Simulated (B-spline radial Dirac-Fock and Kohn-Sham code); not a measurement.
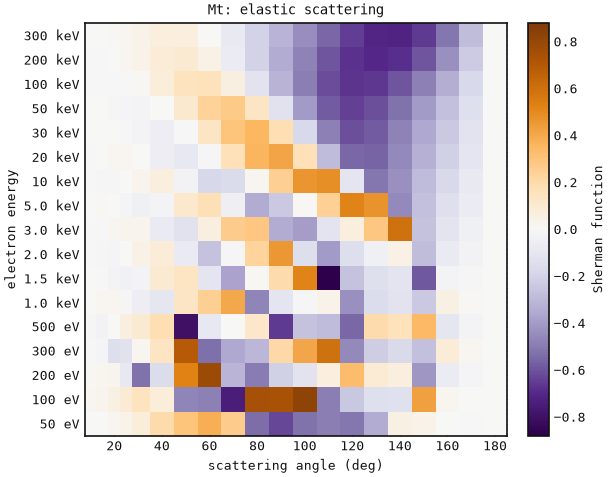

A map of the Sherman function for elastic electron scattering over angle and energy (one row an energy, not to scale). Species: atomic Mt. The calculation used Dirac partial waves in the static Dirac–Fock field with Furness–McCarthy exchange, no polarisation or absorption (a B-spline radial code).

Where on the map is the spin polarisation largest?

The largest polarisation on this grid is S = −0.88 at 1.50 keV and 110°. At the highest energy, 300 keV, the extreme is −0.72 near 140°. The model is rough under about 200 eV.
